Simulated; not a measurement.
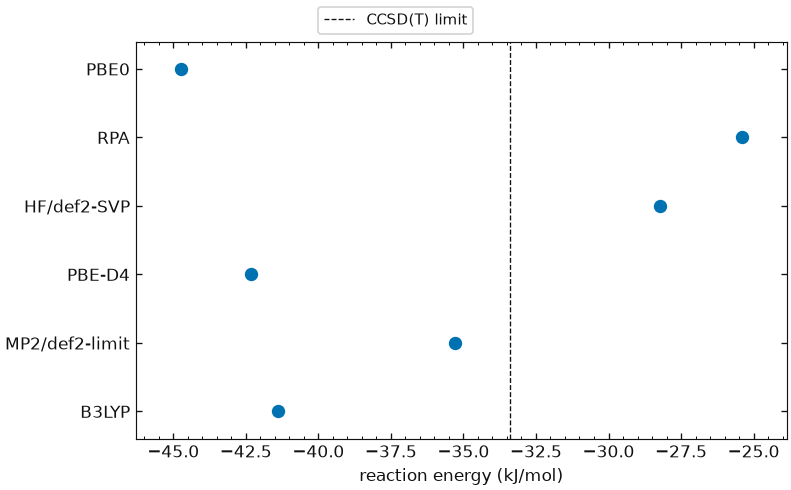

Electronic reaction energy of GeSiNH₆OF (O[SiH](F)[NH][GeH3]) + H₂S (S) → GeH₄S ([SH][GeH3]) + SiNH₄OF (N[SiH](O)F) (SMILES in brackets) at several levels (functionals in def2-TZVPP unless a basis is named), isolated molecules at PBE0-D4 triple-zeta geometries, minima by their frequencies, no zero-point or thermal terms. The line is frozen-core CCSD(T) at the basis limit (MP2 extrapolated from triple and quadruple zeta, plus CCSD(T) less MP2 in a smaller set). RPA holds a correlation term that converges slowly with the basis, so part of the distance to the limit is basis error. No dispersion term is added to PBE0 and B3LYP. The distance of HF/def2-SVP to the limit includes basis error.

> What range do the values span, the line included?

From −44.7 kJ/mol (PBE0) to −25.4 kJ/mol (RPA).

> Give the values.

```
         level  kJ/mol  less CCSD(T) limit
          PBE0   −44.7               −11.4
           RPA   −25.4                 8.0
   HF/def2-SVP   −28.2                 5.2
        PBE-D4   −42.3                −9.0
MP2/def2-limit   −35.3                −1.9
         B3LYP   −41.4                −8.0
 CCSD(T) limit   −33.4                 0.0
```

Note: no scalar relativity up to krypton; outer-core shells are correlated without core-valence functions, which makes the correlated values less sure; one conformer of each flexible molecule.
